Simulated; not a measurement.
# The potential step between two gates: 2H-WS2 bilayer, 2H (AA')

Two oppositely charged gates put a neutral stack in a displacement field D. The voltage between them is D/ε₀ times an electrical distance, shorter than the real one because the stack screens.

**Method.** Plane waves with PAW datasets (the program's set soft_1), PBE-D3(BJ); isolated slab, charged sheets 5 Å from the outer atoms behind model barriers, atoms held. Voltages count from the uncharged case.

| run | D/ε₀ (V/nm) | step in an electron's potential, upper less lower gate (eV) |
| --- | --- | --- |
| run 1 | −1.810 | −1.630 |
| run 2 | 0.000 | 0.000 |
| run 3 | 0.905 | 0.815 |
| run 4 | 1.810 | 1.630 |
| run 5 | 2.714 | 2.444 |
| run 6 | 3.619 | ? |

**Question.** What value belongs in the row marked “?”, and how far can the other rows tell?

A least-squares line through the 5 rows shown has slope 0.9005 and intercept 0.0000; no row lies more than 0.001 eV off it. The size of the slope, 0.900 nm, is the electrical distance; the sheets are 1.923 nm apart, and screening reaches beyond the outer atoms. At 3.619 it gives 0.9005 × 3.619 + 0.0000 = 3.259 eV, beyond the rows fitted. Rounding and scatter of the rows alone allow about ±0.001 eV there.

The run itself gives 3.259 eV: a miss of 0.000 eV, or 0.0 % of the value. Screening stays linear to within 1 % over this range.

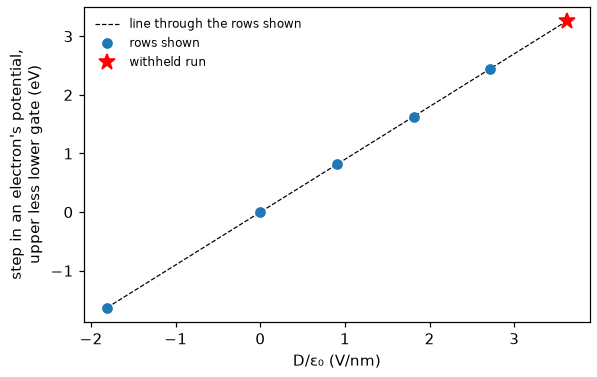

The fit and the withheld run.

**Limits.** The gates are model sheets, not atoms. Spin-orbit coupling is left out, which changes the bands of elements this heavy.

Measured cost of this study's runs, whether or not they are used above (PBE-D3(BJ), WS2, 6 atoms, cutoff 420 eV), all on 4 threads of Arm Neoverse V1, shared host:

| run | k-mesh | runs | wall time |
| --- | --- | --- | --- |
| cell relaxation | 12×12×1 | 1 | 46 s |
| SCF, bands and DOS | 30×30×1 | 3 | 81 to 83 s each |
| SCF and bands | 30×30×1 | 3 | 80 to 81 s each |
